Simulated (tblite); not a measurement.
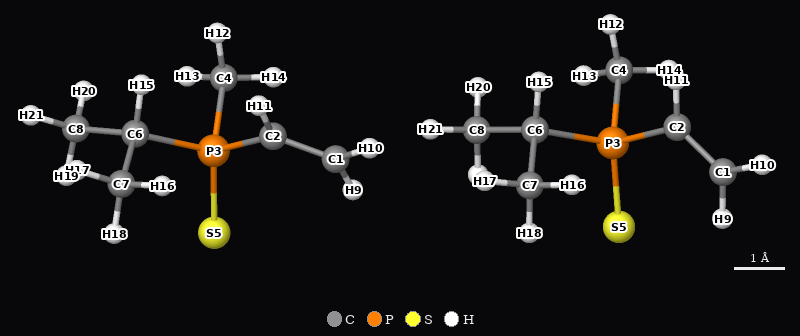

Two geometries of C6H13PS, drawn at one scale. One is the start of a relaxation, the other its converged end. Style: ball-and-stick. Shown from a free direction.

All numbers below come from GFN2-xTB geometry optimisation, gas phase (tblite). 

Which geometry has the lower energy?

The right one is the relaxed one. H9 moves most after the best rigid fit: 0.99 Å. By element the largest moves are H 0.99 Å, C 0.43 Å, S 0.17 Å, P 0.16 Å. Near-neighbour distances that change, for instance: C2–P3 1.750 → 1.821 Å, P3–C4 1.813 → 1.841 Å, C1–C2 1.348 → 1.321 Å, P3–C6 1.847 → 1.867 Å. Among the angles between lasting bonds that change: C1–C2–H11 116.8° → 122.8°, C2–P3–S5 120.8° → 115.5°, C1–C2–P3 125.3° → 120.4°. Groups turn about C2–P3 by about 35°. The energy falls by 0.249 eV in 98 geometry steps.

Timing: the GFN2-xTB geometry optimisation behind this (21 atoms in its input) took 0.97 s (wall time) on one thread of Intel Xeon Platinum 8559C, with a peak memory of 0.18 GiB. The host was shared with other jobs.
